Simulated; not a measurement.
**CH₆OSSn: molecular dynamics (part 1 of 4)**

CH₆OSSn, computed with UKS PBE-D4/def2-SVP.

It belongs to a series of runs on one base structure; here: dynamics from the highest image of the converged band. Figures and captions count atoms from 1; the log counts them from 0 in places.

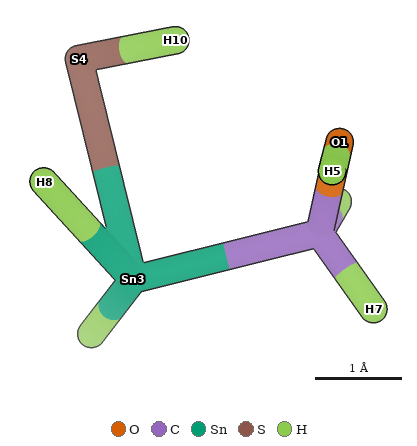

*The input geometry (stick view, seen at a tilt; atoms are numbered from 1 in the order of the input). Sticks mark near contacts.*

Bond lengths as drawn: C–H 1.11 Å, C–O 1.41 Å, C–Sn 2.25 Å, H–O 0.98 Å, H–S 1.37 Å, H–Sn 1.75 to 1.81 Å and S–Sn 2.69 Å.

**Summary**

| quantity | value |
| --- | --- |
| outcome | finished |
| mean temperature over the second half | 514 K |
| trajectory | 200 steps, 100 fs |
| ensemble | nve |
| temperature in the input | 100.0 K |
| time step | 0.5 fs |
| potential energy (last step) | −19833.0997 eV |
| mean-field energy (last step) | −19832.8557 eV |
| largest force (length of the vector) (last step) | 3.101 eV/Å |
| hardware | 2 threads of AMD EPYC (Zen 3), 16 GiB of memory available, shared host |
| wall time | 11 min (CPU time 21 min) |
| peak memory | 0.19 GiB |

**Remarks**

So short a trajectory is not equilibrated.

**Input**
```yaml
crystal:
  periodic: [false, false, false]
  atoms:
    - { symbol: O, position_ang: [-0.591885, 1.050058, -1.186982] }
    - { symbol: C, position_ang: [-0.826754, 0.875421, 0.194949] }
    - { symbol: Sn, position_ang: [-0.123721, -1.157467, 0.868501] }
    - { symbol: S, position_ang: [2.236095, -0.740199, -0.349869] }
    - { symbol: H, position_ang: [-1.225393, 0.492498, -1.676552] }
    - { symbol: H, position_ang: [-0.181713, 1.59594, 0.737094] }
    - { symbol: H, position_ang: [-1.886626, 1.04913, 0.487599] }
    - { symbol: H, position_ang: [0.806005, -2.065568, -0.386625] }
    - { symbol: H, position_ang: [0.394282, -1.142073, 2.545217] }
    - { symbol: H, position_ang: [1.482812, -0.009042, -1.230433] }
magnetization:
  spin_polarized: true
basis:
  gaussian: { orbitals: def2-SVP }
hamiltonian:
  xc: pbe
  dispersion: d4
md:
  timestep: 0.5
  n_steps: 200
  ensemble: nve
  temperature: 100.0
  initial_velocities: maxwell_boltzmann
  seed: 3488
```

Launched with:
```bash
dft run input.yaml --threads 2 --pin off --max-ram 3072MiB --backend cpu --events-out ev --progress --plain --runs-dir out
```

**The program's output**
```
Engine: dft, x86_64-unknown-linux-gnu
Functional definition: PBE
  parameter kappa = 0.804
  parameter beta = 0.06672455060314922
  exchange = pbe_x(kappa = kappa, mu = beta*pi^2/3)
  correlation = pbe_c(beta = beta)
1145 factors; their error is unknown
mean field evaluation 1: about -19825.2061 eV, gradient 3.9e1 eV
mean field evaluation 2: about -19756.5050 eV, gradient 1.1e2 eV
mean field evaluation 4: about -19830.8918 eV, gradient 1.3e1 eV
mean field evaluation 8: about -19832.4475 eV, gradient 2.7e-1 eV
mean field evaluation 16: about -19832.4084 eV, gradient 2.4e-4 eV
mean field -19832.40842439 eV, -728.8275667072 hartree, gradient 1.7e-5 eV, S^2 0.000000; 1 other end points of the search recorded, 0 dependent functions left out
the calculation of the forces begins
reference -19832.40846022 eV, -728.8275680237 hartree; 29, 29 occupied and 73, 73 virtual orbitals, 1145 factors
md step     0: t =     0.00 fs  T =   100.0 K  F+E_penalty+E_count = -19832.63589490 eV  E_kin = 0.103408 eV  conserved = -19832.53248690 eV  (38 SCF iters)
these checks for a lower state are left out or cut short: starts, cluster_reference, orbital_swaps, neighbouring_geometries, increment
1145 factors; their error is unknown
mean field -19832.40650223 eV, -728.8274960689 hartree, gradient 1.2e-5 eV, S^2 0.000000; 0 other end points of the search recorded, 0 dependent functions left out
the calculation of the forces begins
reference -19832.40653806 eV, -728.8274973859 hartree; 29, 29 occupied and 73, 73 virtual orbitals, 1145 factors
md step     1: t =     0.50 fs  T =    98.1 K  F+E_penalty+E_count = -19832.63387528 eV  E_kin = 0.101416 eV  conserved = -19832.53245975 eV  (35 SCF iters)
[... from here on the SCF iterations and repeated set-up lines of each step are left out, up to the last step ...]
md step     2: t =     1.00 fs  T =    92.4 K  F+E_penalty+E_count = -19832.62789436 eV  E_kin = 0.095530 eV  conserved = -19832.53236428 eV  (35 SCF iters)
md step     3: t =     1.50 fs  T =    84.4 K  F+E_penalty+E_count = -19832.61947854 eV  E_kin = 0.087250 eV  conserved = -19832.53222840 eV  (35 SCF iters)
md step     4: t =     2.00 fs  T =    76.1 K  F+E_penalty+E_count = -19832.61076663 eV  E_kin = 0.078667 eV  conserved = -19832.53209957 eV  (35 SCF iters)
md step     5: t =     2.50 fs  T =    69.4 K  F+E_penalty+E_count = -19832.60377534 eV  E_kin = 0.071750 eV  conserved = -19832.53202514 eV  (35 SCF iters)
md step     6: t =     3.00 fs  T =    65.4 K  F+E_penalty+E_count = -19832.59967093 eV  E_kin = 0.067641 eV  conserved = -19832.53203025 eV  (35 SCF iters)
md step     7: t =     3.50 fs  T =    64.1 K  F+E_penalty+E_count = -19832.59838715 eV  E_kin = 0.066283 eV  conserved = -19832.53210460 eV  (29 SCF iters)
md step     8: t =     4.00 fs  T =    64.4 K  F+E_penalty+E_count = -19832.59877885 eV  E_kin = 0.066570 eV  conserved = -19832.53220922 eV  (29 SCF iters)
md step     9: t =     4.50 fs  T =    64.7 K  F+E_penalty+E_count = -19832.59921414 eV  E_kin = 0.066917 eV  conserved = -19832.53229709 eV  (36 SCF iters)
md step    10: t =     5.00 fs  T =    63.8 K  F+E_penalty+E_count = -19832.59829489 eV  E_kin = 0.065959 eV  conserved = -19832.53233551 eV  (36 SCF iters)
md step    11: t =     5.50 fs  T =    61.0 K  F+E_penalty+E_count = -19832.59537793 eV  E_kin = 0.063062 eV  conserved = -19832.53231567 eV  (30 SCF iters)
md step    12: t =     6.00 fs  T =    56.6 K  F+E_penalty+E_count = -19832.59073234 eV  E_kin = 0.058483 eV  conserved = -19832.53224910 eV  (29 SCF iters)
md step    13: t =     6.50 fs  T =    51.4 K  F+E_penalty+E_count = -19832.58536232 eV  E_kin = 0.053201 eV  conserved = -19832.53216114 eV  (29 SCF iters)
md step    14: t =     7.00 fs  T =    46.9 K  F+E_penalty+E_count = -19832.58062471 eV  E_kin = 0.048546 eV  conserved = -19832.53207877 eV  (29 SCF iters)
md step    15: t =     7.50 fs  T =    44.3 K  F+E_penalty+E_count = -19832.57780476 eV  E_kin = 0.045781 eV  conserved = -19832.53202399 eV  (29 SCF iters)
md step    16: t =     8.00 fs  T =    44.2 K  F+E_penalty+E_count = -19832.57776294 eV  E_kin = 0.045753 eV  conserved = -19832.53201020 eV  (29 SCF iters)
md step    17: t =     8.50 fs  T =    47.1 K  F+E_penalty+E_count = -19832.58071653 eV  E_kin = 0.048676 eV  conserved = -19832.53204102 eV  (28 SCF iters)
md step    18: t =     9.00 fs  T =    52.3 K  F+E_penalty+E_count = -19832.58617809 eV  E_kin = 0.054067 eV  conserved = -19832.53211099 eV  (29 SCF iters)
md step    19: t =     9.50 fs  T =    58.8 K  F+E_penalty+E_count = -19832.59304485 eV  E_kin = 0.060839 eV  conserved = -19832.53220602 eV  (35 SCF iters)
md step    20: t =    10.00 fs  T =    65.3 K  F+E_penalty+E_count = -19832.59982223 eV  E_kin = 0.067517 eV  conserved = -19832.53230543 eV  (35 SCF iters)
md step    21: t =    10.50 fs  T =    70.2 K  F+E_penalty+E_count = -19832.60495336 eV  E_kin = 0.072567 eV  conserved = -19832.53238597 eV  (36 SCF iters)
md step    22: t =    11.00 fs  T =    72.3 K  F+E_penalty+E_count = -19832.60720340 eV  E_kin = 0.074780 eV  conserved = -19832.53242340 eV  (35 SCF iters)
md step    23: t =    11.50 fs  T =    71.2 K  F+E_penalty+E_count = -19832.60602928 eV  E_kin = 0.073627 eV  conserved = -19832.53240246 eV  (39 SCF iters)
md step    24: t =    12.00 fs  T =    67.2 K  F+E_penalty+E_count = -19832.60180495 eV  E_kin = 0.069480 eV  conserved = -19832.53232526 eV  (35 SCF iters)
md step    25: t =    12.50 fs  T =    61.5 K  F+E_penalty+E_count = -19832.59577142 eV  E_kin = 0.063556 eV  conserved = -19832.53221589 eV  (35 SCF iters)
md step    26: t =    13.00 fs  T =    55.6 K  F+E_penalty+E_count = -19832.58964954 eV  E_kin = 0.057534 eV  conserved = -19832.53211563 eV  (35 SCF iters)
md step    27: t =    13.50 fs  T =    51.2 K  F+E_penalty+E_count = -19832.58500809 eV  E_kin = 0.052944 eV  conserved = -19832.53206402 eV  (28 SCF iters)
md step    28: t =    14.00 fs  T =    48.9 K  F+E_penalty+E_count = -19832.58265709 eV  E_kin = 0.050578 eV  conserved = -19832.53207955 eV  (27 SCF iters)
md step    29: t =    14.50 fs  T =    48.6 K  F+E_penalty+E_count = -19832.58236437 eV  E_kin = 0.050214 eV  conserved = -19832.53214992 eV  (29 SCF iters)
md step    30: t =    15.00 fs  T =    49.1 K  F+E_penalty+E_count = -19832.58303885 eV  E_kin = 0.050799 eV  conserved = -19832.53223975 eV  (29 SCF iters)
md step    31: t =    15.50 fs  T =    49.3 K  F+E_penalty+E_count = -19832.58326720 eV  E_kin = 0.050957 eV  conserved = -19832.53230984 eV  (29 SCF iters)
md step    32: t =    16.00 fs  T =    48.0 K  F+E_penalty+E_count = -19832.58192031 eV  E_kin = 0.049586 eV  conserved = -19832.53233421 eV  (29 SCF iters)
md step    33: t =    16.50 fs  T =    44.7 K  F+E_penalty+E_count = -19832.57856717 eV  E_kin = 0.046260 eV  conserved = -19832.53230709 eV  (29 SCF iters)
md step    34: t =    17.00 fs  T =    40.0 K  F+E_penalty+E_count = -19832.57358250 eV  E_kin = 0.041343 eV  conserved = -19832.53223973 eV  (29 SCF iters)
md step    35: t =    17.50 fs  T =    34.7 K  F+E_penalty+E_count = -19832.56798581 eV  E_kin = 0.035833 eV  conserved = -19832.53215278 eV  (29 SCF iters)
md step    36: t =    18.00 fs  T =    30.0 K  F+E_penalty+E_count = -19832.56312323 eV  E_kin = 0.031054 eV  conserved = -19832.53206936 eV  (29 SCF iters)
md step    37: t =    18.50 fs  T =    27.4 K  F+E_penalty+E_count = -19832.56030182 eV  E_kin = 0.028292 eV  conserved = -19832.53200960 eV  (29 SCF iters)
md step    38: t =    19.00 fs  T =    27.5 K  F+E_penalty+E_count = -19832.56046007 eV  E_kin = 0.028472 eV  conserved = -19832.53198854 eV  (29 SCF iters)
md step    39: t =    19.50 fs  T =    30.9 K  F+E_penalty+E_count = -19832.56392690 eV  E_kin = 0.031914 eV  conserved = -19832.53201265 eV  (29 SCF iters)
md step    40: t =    20.00 fs  T =    37.0 K  F+E_penalty+E_count = -19832.57031794 eV  E_kin = 0.038240 eV  conserved = -19832.53207831 eV  (28 SCF iters)
md step    41: t =    20.50 fs  T =    44.9 K  F+E_penalty+E_count = -19832.57859965 eV  E_kin = 0.046430 eV  conserved = -19832.53216996 eV  (35 SCF iters)
md step    42: t =    21.00 fs  T =    53.3 K  F+E_penalty+E_count = -19832.58733577 eV  E_kin = 0.055073 eV  conserved = -19832.53226321 eV  (35 SCF iters)
md step    43: t =    21.50 fs  T =    60.7 K  F+E_penalty+E_count = -19832.59508009 eV  E_kin = 0.062751 eV  conserved = -19832.53232893 eV  (35 SCF iters)
md step    44: t =    22.00 fs  T =    66.2 K  F+E_penalty+E_count = -19832.60083512 eV  E_kin = 0.068493 eV  conserved = -19832.53234191 eV  (35 SCF iters)
md step    45: t =    22.50 fs  T =    69.8 K  F+E_penalty+E_count = -19832.60444073 eV  E_kin = 0.072150 eV  conserved = -19832.53229084 eV  (35 SCF iters)
md step    46: t =    23.00 fs  T =    72.1 K  F+E_penalty+E_count = -19832.60673574 eV  E_kin = 0.074549 eV  conserved = -19832.53218686 eV  (35 SCF iters)
md step    47: t =    23.50 fs  T =    74.8 K  F+E_penalty+E_count = -19832.60936928 eV  E_kin = 0.077305 eV  conserved = -19832.53206434 eV  (35 SCF iters)
md step    48: t =    24.00 fs  T =    79.6 K  F+E_penalty+E_count = -19832.61426000 eV  E_kin = 0.082290 eV  conserved = -19832.53196983 eV  (34 SCF iters)
md step    49: t =    24.50 fs  T =    87.9 K  F+E_penalty+E_count = -19832.62288077 eV  E_kin = 0.090940 eV  conserved = -19832.53194040 eV  (34 SCF iters)
md step    50: t =    25.00 fs  T =   100.3 K  F+E_penalty+E_count = -19832.63569001 eV  E_kin = 0.103705 eV  conserved = -19832.53198537 eV  (34 SCF iters)
md step    51: t =    25.50 fs  T =   116.0 K  F+E_penalty+E_count = -19832.65199762 eV  E_kin = 0.119918 eV  conserved = -19832.53207941 eV  (34 SCF iters)
md step    52: t =    26.00 fs  T =   133.6 K  F+E_penalty+E_count = -19832.67034830 eV  E_kin = 0.138171 eV  conserved = -19832.53217706 eV  (34 SCF iters)
md step    53: t =    26.50 fs  T =   151.8 K  F+E_penalty+E_count = -19832.68921989 eV  E_kin = 0.156985 eV  conserved = -19832.53223515 eV  (34 SCF iters)
md step    54: t =    27.00 fs  T =   169.7 K  F+E_penalty+E_count = -19832.70769567 eV  E_kin = 0.175464 eV  conserved = -19832.53223200 eV  (34 SCF iters)
md step    55: t =    27.50 fs  T =   187.3 K  F+E_penalty+E_count = -19832.72582048 eV  E_kin = 0.193647 eV  conserved = -19832.53217303 eV  (34 SCF iters)
md step    56: t =    28.00 fs  T =   205.4 K  F+E_penalty+E_count = -19832.74453769 eV  E_kin = 0.212451 eV  conserved = -19832.53208679 eV  (34 SCF iters)
md step    57: t =    28.50 fs  T =   225.6 K  F+E_penalty+E_count = -19832.76527103 eV  E_kin = 0.233257 eV  conserved = -19832.53201375 eV  (33 SCF iters)
md step    58: t =    29.00 fs  T =   248.8 K  F+E_penalty+E_count = -19832.78931281 eV  E_kin = 0.257316 eV  conserved = -19832.53199668 eV  (33 SCF iters)
md step    59: t =    29.50 fs  T =   275.7 K  F+E_penalty+E_count = -19832.81718405 eV  E_kin = 0.285113 eV  conserved = -19832.53207126 eV  (33 SCF iters)
md step    60: t =    30.00 fs  T =   305.4 K  F+E_penalty+E_count = -19832.84810736 eV  E_kin = 0.315848 eV  conserved = -19832.53225956 eV  (32 SCF iters)
md step    61: t =    30.50 fs  T =   335.7 K  F+E_penalty+E_count = -19832.87970166 eV  E_kin = 0.347139 eV  conserved = -19832.53256276 eV  (32 SCF iters)
md step    62: t =    31.00 fs  T =   362.7 K  F+E_penalty+E_count = -19832.90801655 eV  E_kin = 0.375067 eV  conserved = -19832.53295000 eV  (31 SCF iters, 3 dispersion substeps)
md step    63: t =    31.50 fs  T =   381.7 K  F+E_penalty+E_count = -19832.92808620 eV  E_kin = 0.394745 eV  conserved = -19832.53334082 eV  (32 SCF iters, 3 dispersion substeps)
md step    64: t =    32.00 fs  T =   388.4 K  F+E_penalty+E_count = -19832.93521621 eV  E_kin = 0.401622 eV  conserved = -19832.53359407 eV  (31 SCF iters, 3 dispersion substeps)
md step    65: t =    32.50 fs  T =   380.6 K  F+E_penalty+E_count = -19832.92708721 eV  E_kin = 0.393555 eV  conserved = -19832.53353197 eV  (31 SCF iters, 3 dispersion substeps)
md step    66: t =    33.00 fs  T =   360.9 K  F+E_penalty+E_count = -19832.90623798 eV  E_kin = 0.373206 eV  conserved = -19832.53303197 eV  (32 SCF iters, 3 dispersion substeps)
md step    67: t =    33.50 fs  T =   337.9 K  F+E_penalty+E_count = -19832.88158657 eV  E_kin = 0.349423 eV  conserved = -19832.53216387 eV  (32 SCF iters, 3 dispersion substeps)
md step    68: t =    34.00 fs  T =   324.7 K  F+E_penalty+E_count = -19832.86707118 eV  E_kin = 0.335805 eV  conserved = -19832.53126645 eV  (32 SCF iters, 3 dispersion substeps)
md step    69: t =    34.50 fs  T =   334.3 K  F+E_penalty+E_count = -19832.87649378 eV  E_kin = 0.345675 eV  conserved = -19832.53081853 eV  (33 SCF iters, 3 dispersion substeps)
md step    70: t =    35.00 fs  T =   372.7 K  F+E_penalty+E_count = -19832.91656860 eV  E_kin = 0.385448 eV  conserved = -19832.53112054 eV  (32 SCF iters, 3 dispersion substeps)
md step    71: t =    35.50 fs  T =   435.8 K  F+E_penalty+E_count = -19832.98267454 eV  E_kin = 0.450617 eV  conserved = -19832.53205745 eV  (33 SCF iters, 3 dispersion substeps)
md step    72: t =    36.00 fs  T =   510.0 K  F+E_penalty+E_count = -19833.06056109 eV  E_kin = 0.527371 eV  conserved = -19832.53319024 eV  (33 SCF iters, 3 dispersion substeps)
md step    73: t =    36.50 fs  T =   578.9 K  F+E_penalty+E_count = -19833.13274764 eV  E_kin = 0.598678 eV  conserved = -19832.53407007 eV  (33 SCF iters, 3 dispersion substeps)
md step    74: t =    37.00 fs  T =   629.3 K  F+E_penalty+E_count = -19833.18522914 eV  E_kin = 0.650758 eV  conserved = -19832.53447111 eV  (32 SCF iters, 3 dispersion substeps)
md step    75: t =    37.50 fs  T =   654.4 K  F+E_penalty+E_count = -19833.21107455 eV  E_kin = 0.676667 eV  conserved = -19832.53440795 eV  (33 SCF iters, 3 dispersion substeps)
md step    76: t =    38.00 fs  T =   654.2 K  F+E_penalty+E_count = -19833.21049082 eV  E_kin = 0.676467 eV  conserved = -19832.53402400 eV  (32 SCF iters, 3 dispersion substeps)
md step    77: t =    38.50 fs  T =   633.8 K  F+E_penalty+E_count = -19833.18883626 eV  E_kin = 0.655353 eV  conserved = -19832.53348327 eV  (33 SCF iters, 3 dispersion substeps)
md step    78: t =    39.00 fs  T =   600.8 K  F+E_penalty+E_count = -19833.15417538 eV  E_kin = 0.621261 eV  conserved = -19832.53291401 eV  (33 SCF iters, 3 dispersion substeps)
md step    79: t =    39.50 fs  T =   563.7 K  F+E_penalty+E_count = -19833.11526608 eV  E_kin = 0.582867 eV  conserved = -19832.53239879 eV  (32 SCF iters, 3 dispersion substeps)
md step    80: t =    40.00 fs  T =   530.2 K  F+E_penalty+E_count = -19833.08020611 eV  E_kin = 0.548224 eV  conserved = -19832.53198241 eV  (32 SCF iters, 3 dispersion substeps)
md step    81: t =    40.50 fs  T =   506.7 K  F+E_penalty+E_count = -19833.05564012 eV  E_kin = 0.523952 eV  conserved = -19832.53168804 eV  (33 SCF iters, 3 dispersion substeps)
md step    82: t =    41.00 fs  T =   497.8 K  F+E_penalty+E_count = -19833.04632470 eV  E_kin = 0.514797 eV  conserved = -19832.53152784 eV  (32 SCF iters, 3 dispersion substeps)
md step    83: t =    41.50 fs  T =   506.1 K  F+E_penalty+E_count = -19833.05489721 eV  E_kin = 0.523390 eV  conserved = -19832.53150705 eV  (32 SCF iters, 3 dispersion substeps)
md step    84: t =    42.00 fs  T =   532.0 K  F+E_penalty+E_count = -19833.08176948 eV  E_kin = 0.550143 eV  conserved = -19832.53162601 eV  (32 SCF iters, 3 dispersion substeps)
md step    85: t =    42.50 fs  T =   573.7 K  F+E_penalty+E_count = -19833.12512344 eV  E_kin = 0.593245 eV  conserved = -19832.53187824 eV  (32 SCF iters, 3 dispersion substeps)
md step    86: t =    43.00 fs  T =   627.4 K  F+E_penalty+E_count = -19833.18102861 eV  E_kin = 0.648780 eV  conserved = -19832.53224898 eV  (31 SCF iters, 3 dispersion substeps)
md step    87: t =    43.50 fs  T =   687.6 K  F+E_penalty+E_count = -19833.24370308 eV  E_kin = 0.710990 eV  conserved = -19832.53271260 eV  (32 SCF iters, 3 dispersion substeps)
md step    88: t =    44.00 fs  T =   747.2 K  F+E_penalty+E_count = -19833.30594674 eV  E_kin = 0.772715 eV  conserved = -19832.53323196 eV  (31 SCF iters, 3 dispersion substeps)
md step    89: t =    44.50 fs  T =   798.8 K  F+E_penalty+E_count = -19833.35978786 eV  E_kin = 0.826041 eV  conserved = -19832.53374705 eV  (32 SCF iters, 3 dispersion substeps)
md step    90: t =    45.00 fs  T =   834.9 K  F+E_penalty+E_count = -19833.39747636 eV  E_kin = 0.863316 eV  conserved = -19832.53416050 eV  (34 SCF iters, 3 dispersion substeps)
md step    91: t =    45.50 fs  T =   849.7 K  F+E_penalty+E_count = -19833.41301392 eV  E_kin = 0.878684 eV  conserved = -19832.53432990 eV  (31 SCF iters, 3 dispersion substeps)
md step    92: t =    46.00 fs  T =   841.5 K  F+E_penalty+E_count = -19833.40429098 eV  E_kin = 0.870198 eV  conserved = -19832.53409328 eV  (31 SCF iters, 3 dispersion substeps)
md step    93: t =    46.50 fs  T =   814.2 K  F+E_penalty+E_count = -19833.37536285 eV  E_kin = 0.841993 eV  conserved = -19832.53336976 eV  (32 SCF iters, 3 dispersion substeps)
md step    94: t =    47.00 fs  T =   778.5 K  F+E_penalty+E_count = -19833.33737420 eV  E_kin = 0.805062 eV  conserved = -19832.53231238 eV  (31 SCF iters, 3 dispersion substeps)
md step    95: t =    47.50 fs  T =   749.1 K  F+E_penalty+E_count = -19833.30604211 eV  E_kin = 0.774673 eV  conserved = -19832.53136864 eV  (32 SCF iters, 3 dispersion substeps)
md step    96: t =    48.00 fs  T =   738.8 K  F+E_penalty+E_count = -19833.29509060 eV  E_kin = 0.764026 eV  conserved = -19832.53106508 eV  (32 SCF iters, 3 dispersion substeps)
md step    97: t =    48.50 fs  T =   751.6 K  F+E_penalty+E_count = -19833.30879508 eV  E_kin = 0.777188 eV  conserved = -19832.53160726 eV  (31 SCF iters, 3 dispersion substeps)
md step    98: t =    49.00 fs  T =   779.9 K  F+E_penalty+E_count = -19833.33915270 eV  E_kin = 0.806466 eV  conserved = -19832.53268667 eV  (32 SCF iters, 3 dispersion substeps)
md step    99: t =    49.50 fs  T =   809.0 K  F+E_penalty+E_count = -19833.37025296 eV  E_kin = 0.836525 eV  conserved = -19832.53372843 eV  (32 SCF iters, 3 dispersion substeps)
md step   100: t =    50.00 fs  T =   824.1 K  F+E_penalty+E_count = -19833.38648328 eV  E_kin = 0.852177 eV  conserved = -19832.53430622 eV  (32 SCF iters, 3 dispersion substeps)
md step   101: t =    50.50 fs  T =   816.7 K  F+E_penalty+E_count = -19833.37882718 eV  E_kin = 0.844496 eV  conserved = -19832.53433150 eV  (32 SCF iters, 3 dispersion substeps)
md step   102: t =    51.00 fs  T =   785.7 K  F+E_penalty+E_count = -19833.34643021 eV  E_kin = 0.812470 eV  conserved = -19832.53395979 eV  (32 SCF iters, 3 dispersion substeps)
```
